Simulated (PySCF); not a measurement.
**C4H10BF2GaO (SMILES FB(F)[C@H]1CCC[O+]1[GaH3-]): density, localisation and related maps**

```json
{"atom": "F", "x (Å)": "-1.2889", "y (Å)": "1.9807", "z (Å)": "2.1363"}
{"atom": "B", "x (Å)": "-0.6035", "y (Å)": "1.5985", "z (Å)": "1.0310"}
{"atom": "F", "x (Å)": "-0.7584", "y (Å)": "2.4095", "z (Å)": "-0.0543"}
{"atom": "C", "x (Å)": "-0.6129", "y (Å)": "0.0118", "z (Å)": "0.6918"}
{"atom": "C", "x (Å)": "-1.4932", "y (Å)": "-0.4120", "z (Å)": "-0.4711"}
{"atom": "C", "x (Å)": "-0.7290", "y (Å)": "-1.5871", "z (Å)": "-1.0769"}
{"atom": "C", "x (Å)": "0.7093", "y (Å)": "-1.1174", "z (Å)": "-0.9786"}
{"atom": "O", "x (Å)": "0.7403", "y (Å)": "-0.3478", "z (Å)": "0.2350"}
{"atom": "Ga", "x (Å)": "2.0787", "y (Å)": "1.0583", "z (Å)": "0.7742"}
{"atom": "H", "x (Å)": "-0.8054", "y (Å)": "-0.6034", "z (Å)": "1.5863"}
{"atom": "H", "x (Å)": "-1.5709", "y (Å)": "0.4125", "z (Å)": "-1.1973"}
{"atom": "H", "x (Å)": "-2.5093", "y (Å)": "-0.6738", "z (Å)": "-0.1456"}
{"atom": "H", "x (Å)": "-0.8721", "y (Å)": "-2.4967", "z (Å)": "-0.4721"}
{"atom": "H", "x (Å)": "-1.0208", "y (Å)": "-1.8167", "z (Å)": "-2.1116"}
{"atom": "H", "x (Å)": "0.9920", "y (Å)": "-0.4624", "z (Å)": "-1.8198"}
{"atom": "H", "x (Å)": "1.4453", "y (Å)": "-1.9295", "z (Å)": "-0.8909"}
{"atom": "H", "x (Å)": "2.9450", "y (Å)": "0.4409", "z (Å)": "1.9181"}
{"atom": "H", "x (Å)": "2.5528", "y (Å)": "1.6832", "z (Å)": "-0.5778"}
{"atom": "H", "x (Å)": "0.7733", "y (Å)": "1.8569", "z (Å)": "1.4435"}
```

Geometry: PBE0-D3(BJ)/def2-SVP.

Method: PySCF 2.14.0, PBE0/def2-SVPD, SCF density, gas phase.

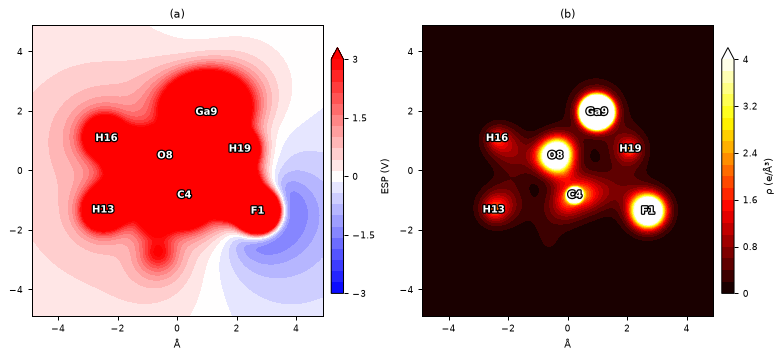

Figure 1. (a) molecular electrostatic potential; (b) electron density on the plane of atoms C4, O8 and Ga9.

Question: Describe what can be read from this map.

Answer:
- The section cuts through F, C, O, Ga and H sites.
- Ga–O (2.01 Å): ρ is about 0.5 e/Å³ halfway.
- In this plane, outside the dense part of the molecule, the potential is most negative (−1.6 V) near F1.

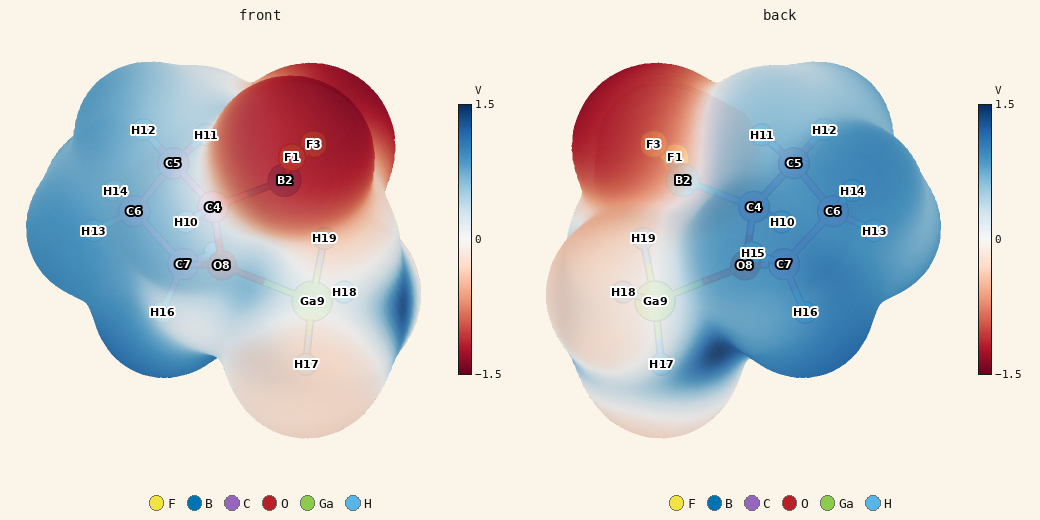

Figure 2. The molecular electrostatic potential painted on the density surface at 0.001 e/bohr³, seen from the front and from behind; the colour scale runs from red (negative) to blue (positive).

Question: Describe the electrostatic potential map.

Answer: The most negative region (about −1.3 V, or −30 kcal/mol for a unit charge) lies over F1 and F3, the most positive (about +1.3 V, or +30 kcal/mol for a unit charge) over Ga9.

Cost: the TDDFT PBE0/def2-SVPD run behind this (19 atoms in its input) needed 18 min of wall time on one thread of Arm Neoverse N1, with a peak memory of 1.2 GiB. The host was shared with other jobs, which can slow a run.
